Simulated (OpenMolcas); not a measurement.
# A workflow on [NH2]− (SMILES [NH2-])

We compute the energy (HF/3-21G), then the energy (CASSCF(2,2)/3-21G), then the energy (CASPT2(2,2)/3-21G), then a single-point energy (SC-NEVPT2(2,2)/3-21G), then a single-point energy (MRCI(2,2)/3-21G) of [NH2]−. 

The results are computed with OpenMolcas 26.06.

## Step 1: The structure to begin with

[NH2]− has 3 atoms, charge -1, and is taken as a singlet. As SMILES, `[NH2-]`. Geometry: relaxed at PBE0-D4/def2-TZVPD.

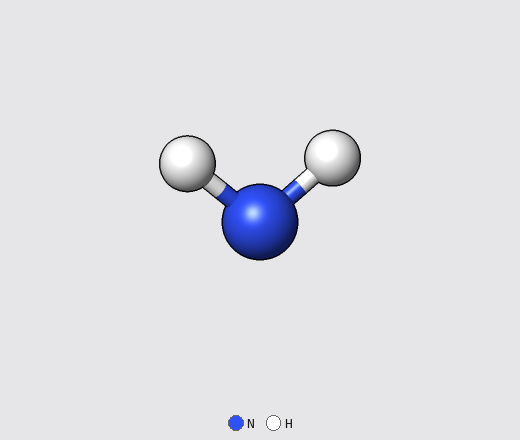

The structure, seen from a chosen angle (nitrogen blue, hydrogen white).

## Step 2: The energy at HF/3-21G (run 1)

Contents of struct.xyz:

```xyz
3

N      0.342200    -0.203000     0.168700
H      0.125500     0.801200     0.156000
H     -0.467700    -0.598200    -0.324700
```

Contents of step1.input:

```
* H2N Hartree-Fock

&GATEWAY
 BasLib=$CurrDir
 Coord=struct.xyz
 Basis=3-21G
 Group=NoSym

&SEWARD

&SCF
 Charge=-1
 PrOrbitals=1 1
```

The basis set 3-21G is read from a file made from the Basis Set Exchange's data (not shown).

Run with:

```bash
$ export MOLCAS_MEM=1860
$ pymolcas step1.input > step1.log
```

Log, cut to the lines that bear on the results:

```text
--- Start Module: gateway ---
[...]
--- Stop Module: gateway /rc=_RC_ALL_IS_WELL_ ---
--- Start Module: seward ---
[...]
      Basis functions           13
--- Stop Module: seward /rc=_RC_ALL_IS_WELL_ ---
--- Start Module: scf ---
[...]
       Convergence after  13 Iterations
[...]
::    Total SCF energy                                -55.1341042623
[...]
      Total spin, S                                     0.0000000000
[...]
      Total electronic charge=   10.000000
      Total            charge=   -1.000000
[...]
      Dipole Moment (debye):
      Origin of the operator (angstrom)=    0.2776   -0.1647    0.1369
                   X= -1.1163E+00               Y=  6.6226E-01               Z= -5.5030E-01           Total=  1.4098E+00
      Center of Charge (angstrom)
[...]
--- Stop Module: scf /rc=_RC_ALL_IS_WELL_ ---
[...]
```

It took 1.6 s on 1 thread of Arm Neoverse V1, shared host; peak memory 0.37 GiB.

## Step 3: A single-point energy at CASSCF(2,2)/3-21G (run 2)

struct.xyz is that of step 2.

Contents of step2.input:

```
>>> EXPORT MOLCAS_PRINT=2

&gateway
  baslib=$CurrDir
  coord=struct.xyz
  basis=3-21G
  group=NoSym

&seward

&rasscf
  fileorb=$CurrDir/step1.ScfOrb
  spin=1
  nactel=2 0 0
  inactive=4
  ras2=2
  orblisting=Nothing
```

The basis set 3-21G is read from a file made from the Basis Set Exchange's data (not shown).

Run with:

```bash
$ export MOLCAS_MEM=1860
$ pymolcas step2.input > step2.log
```

Log, cut to the lines that bear on the results:

```text
--- Start Module: gateway ---
[...]
--- Stop Module: gateway /rc=_RC_ALL_IS_WELL_ ---
--- Start Module: seward ---
[...]
      Basis functions           13
--- Stop Module: seward /rc=_RC_ALL_IS_WELL_ ---
--- Start Module: rasscf ---
[...]
      Number of active orbitals                  2
[...]
      Spin quantum number                      0.0
[...]
      Active orbitals                            2
[...]
      Number of CSFs                             3
[...]
      Number of root(s) required                 1
[...]
      Convergence after  9 iterations
[...]
      printout of CI-coefficients larger than  0.05 for root  1
      energy=     -55.135280
      conf/sym  11     Coeff  Weight
             1  20   0.99931 0.99861
      Natural orbitals and occupation numbers for root  1
      sym 1:   1.997223   0.002777
      ************************************************************************************************************************
      *                                                    Final results                                                     *
[...]
::    RASSCF root number  1 Total energy:    -55.13527978
[...]
      Total electronic charge=   10.000000
      Total            charge=   -1.000000
[...]
      Dipole Moment (debye):
      Origin of the operator (angstrom)=    0.2776   -0.1647    0.1369
                   X= -1.1137E+00               Y=  6.6072E-01               Z= -5.4902E-01           Total=  1.4065E+00
      Center of Charge (angstrom)
[...]
--- Stop Module: rasscf /rc=_RC_ALL_IS_WELL_ ---
[...]
```

Wall time 1.6 s (1 thread of Arm Neoverse V1, shared host); peak memory 0.37 GiB.

## Step 4: A single-point energy at CASPT2(2,2)/3-21G (run 3)

struct.xyz is that of step 3.

Contents of step3.inp:

```
* H2N CASPT2
&GATEWAY
BASLIB=$CurrDir
COORD=struct.xyz
BASIS=3-21G
GROUP=NoSym
&SEWARD
&RASSCF
FILEORB=$CurrDir/step2.RasOrb
SPIN=1
NACTEL=2 0 0
INACTIVE=4
RAS2=2
ORBLISTING=Nothing
&CASPT2
IMAGINARY=0.1
FROZEN=1
```

The basis set 3-21G is read from a file made from the Basis Set Exchange's data (not shown).

Run with:

```bash
$ export MOLCAS_MEM=1860
$ pymolcas step3.inp > step3.log
```

Log, cut to the lines that bear on the results:

```text
--- Start Module: gateway ---
[...]
--- Stop Module: gateway /rc=_RC_ALL_IS_WELL_ ---
[...]
      Basis functions           13
[...]
--- Start Module: rasscf ---
[...]
      Number of active orbitals                  2
[...]
      Spin quantum number                      0.0
[...]
      Active orbitals                            2
[...]
      Number of CSFs                             3
[...]
      Number of root(s) required                 1
[...]
      Convergence after  4 iterations
[...]
      printout of CI-coefficients larger than  0.05 for root  1
      energy=     -55.135280
      conf/sym  11     Coeff  Weight
             1  20   0.99931 0.99861
      Natural orbitals and occupation numbers for root  1
      sym 1:   1.997223   0.002777
      ************************************************************************************************************************
      *                                                    Final results                                                     *
[...]
::    RASSCF root number  1 Total energy:    -55.13527978
[...]
      Total electronic charge=   10.000000
      Total            charge=   -1.000000
[...]
      Dipole Moment (debye):
      Origin of the operator (angstrom)=    0.2776   -0.1647    0.1369
                   X= -1.1137E+00               Y=  6.6072E-01               Z= -5.4903E-01           Total=  1.4065E+00
      Center of Charge (angstrom)
[...]
--- Stop Module: rasscf /rc=_RC_ALL_IS_WELL_ ---
--- Start Module: caspt2 ---
[...]
 ###    WARNING: User changed nr of frozen orbitals.                         ###
 ###############################################################################
[...]
      E2 (Variational):          -0.1011692059
      Total energy:             -55.2364489907
[...]
      Reference weight:           0.96918
[...]
::    CASPT2 Root  1     Total energy:    -55.23644899
[...]
--- Stop Module: caspt2 /rc=_RC_ALL_IS_WELL_ ---
[...]
```

Wall time 1.6 s (1 thread of Arm Neoverse V1, shared host); peak memory 0.37 GiB.

## Step 5: A single-point energy at SC-NEVPT2(2,2)/3-21G (run 4)

struct.xyz is that of step 4.

Contents of step4.input:

```
* H2N NEVPT2

&GATEWAY
 BasLib = $CurrDir
 Coord = struct.xyz
 Basis = 3-21G
 Group = NoSym

&SEWARD

&RASSCF
 FileOrb = $CurrDir/step2.RasOrb
 Spin = 1
 Nactel = 2 0 0
 Inactive = 4
 Ras2 = 2
 OrbListing = Nothing

&CASPT2
 SC-NEVPT2
 Frozen = 1
```

The basis set 3-21G is read from a file made from the Basis Set Exchange's data (not shown).

Run with:

```bash
$ export MOLCAS_MEM=1860
$ pymolcas step4.input > step4.log
```

Log, cut to the lines that bear on the results:

```text
--- Start Module: gateway ---
[...]
--- Stop Module: gateway /rc=_RC_ALL_IS_WELL_ ---
[...]
      Basis functions           13
[...]
--- Start Module: rasscf ---
[...]
      Number of active orbitals                  2
[...]
      Spin quantum number                      0.0
[...]
      Active orbitals                            2
[...]
      Number of CSFs                             3
[...]
      Number of root(s) required                 1
[...]
      Convergence after  4 iterations
[...]
      printout of CI-coefficients larger than  0.05 for root  1
      energy=     -55.135280
      conf/sym  11     Coeff  Weight
             1  20   0.99931 0.99861
      Natural orbitals and occupation numbers for root  1
      sym 1:   1.997223   0.002777
      ************************************************************************************************************************
      *                                                    Final results                                                     *
[...]
::    RASSCF root number  1 Total energy:    -55.13527978
[...]
      Total electronic charge=   10.000000
      Total            charge=   -1.000000
[...]
      Dipole Moment (debye):
      Origin of the operator (angstrom)=    0.2776   -0.1647    0.1369
                   X= -1.1137E+00               Y=  6.6072E-01               Z= -5.4903E-01           Total=  1.4065E+00
      Center of Charge (angstrom)
[...]
--- Stop Module: rasscf /rc=_RC_ALL_IS_WELL_ ---
--- Start Module: caspt2 ---
[...]
 ###    WARNING: User changed nr of frozen orbitals.                         ###
 ###############################################################################
[...]
      E2 (Variational):          -0.1035790216
[...]
      E2 (Variational):          -0.1035785658
      Total energy:             -55.2388583506
[...]
      Reference weight:           0.96841
[...]
::    SC-NEVPT2 Root  1     Total energy:    -55.23885835
[...]
--- Stop Module: caspt2 /rc=_RC_ALL_IS_WELL_ ---
[...]
```

Wall time 1.6 s (1 thread of Arm Neoverse V1, shared host); peak memory 0.37 GiB.

## Step 6: A single-point energy at MRCI(2,2)/3-21G (run 5)

struct.xyz is that of step 5.

Contents of step5.input:

```
&gateway
baslib
$CurrDir
coord
struct.xyz
basis
3-21G
group
NoSym
&seward
&rasscf
fileorb
$CurrDir/step2.RasOrb
spin
1
nactel
2 0 0
inactive
4
ras2
2
orblisting
Nothing
&motra
lumorb
frozen
1
&guga
electrons
8
spin
1
inactive
3
active
2
ciall
1
&mrci
sdci
```

The basis set 3-21G is read from a file made from the Basis Set Exchange's data (not shown).

Run with:

```bash
$ export MOLCAS_MEM=1860
$ pymolcas step5.input > step5.log
```

Log, cut to the lines that bear on the results:

```text
--- Start Module: gateway ---
[...]
--- Stop Module: gateway /rc=_RC_ALL_IS_WELL_ ---
[...]
      Basis functions           13
[...]
      Number of active orbitals                  2
[...]
      Spin quantum number                      0.0
[...]
      Active orbitals                            2
[...]
      Number of CSFs                             3
[...]
      Number of root(s) required                 1
[...]
      Convergence after  4 iterations
[...]
      printout of CI-coefficients larger than  0.05 for root  1
      energy=     -55.135280
      conf/sym  11     Coeff  Weight
             1  20   0.99931 0.99861
      Natural orbitals and occupation numbers for root  1
      sym 1:   1.997223   0.002777
      ************************************************************************************************************************
      *                                                    Final results                                                     *
[...]
::    RASSCF root number  1 Total energy:    -55.13527978
[...]
      Dipole Moment (debye):
      Origin of the operator (angstrom)=    0.2776   -0.1647    0.1369
                   X= -1.1137E+00               Y=  6.6072E-01               Z= -5.4903E-01           Total=  1.4065E+00
      Center of Charge (angstrom)
[...]
      *** WARNING: Default frozen orbitals is overwritten by user input.
      *** Default values:   1
[...]
--- Start Module: guga ---
[...]
--- Stop Module: guga /rc=_RC_ALL_IS_WELL_ ---
--- Start Module: mrci ---
[...]
       (But an ACPF correction will be computed)
       USE THE DEFAULT ACPF G-VALUE GFAC=  0.25000000000000000
[...]
                      CI ENERGY:   -55.24439382
[...]
                ACPF CORRECTION:    -0.00331767
[...]
      Total electronic charge=   10.000000
      Total            charge=   -1.000000
[...]
     ACPF CORRECTION:     -0.00331767
[...]
  CI State   1     Total energy:    -55.24439382     QDav:     -0.00446886     QACPF:     -0.00331767
[...]
--- Stop Module: mrci /rc=_RC_ALL_IS_WELL_ ---
[...]
```

It took 1.7 s on 1 thread of Arm Neoverse V1, shared host; peak memory 0.37 GiB.

## Step 7: What came out

| quantity | value |
| --- | --- |
| run 1, HF/3-21G: total energy | -55.13410 Eh |
| run 1, HF/3-21G: HOMO energy | 0.97 eV |
| run 1, HF/3-21G: LUMO energy | 16.39 eV |
| run 1, HF/3-21G: HOMO–LUMO gap (to an unbound level, set by the basis) | 15.42 eV |
| run 2, CASSCF(2,2)/3-21G: total energy | -55.13528 Eh |
| run 3, CASPT2(2,2)/3-21G: total energy | -55.23645 Eh |
| run 4, SC-NEVPT2(2,2)/3-21G: total energy | -55.23886 Eh |
| run 5, MRCI(2,2)/3-21G: total energy | -55.24439 Eh |

**Reading.** Mulliken charges (run 1, HF/3-21G) run from -1.04 on N1 to +0.02 on H2. The HOMO (run 1, HF/3-21G) lies at positive energy, 0.97 eV: the electron is unbound at this level or held by a compact basis; values depend on the basis. Mulliken charges (run 3, CASPT2(2,2)/3-21G) of the CASSCF density run from -1.04 on N1 to +0.02 on H2. Mulliken charges (run 5, MRCI(2,2)/3-21G) of the CASSCF density run from -1.04 on N1 to +0.02 on H2; they depend strongly on the basis.
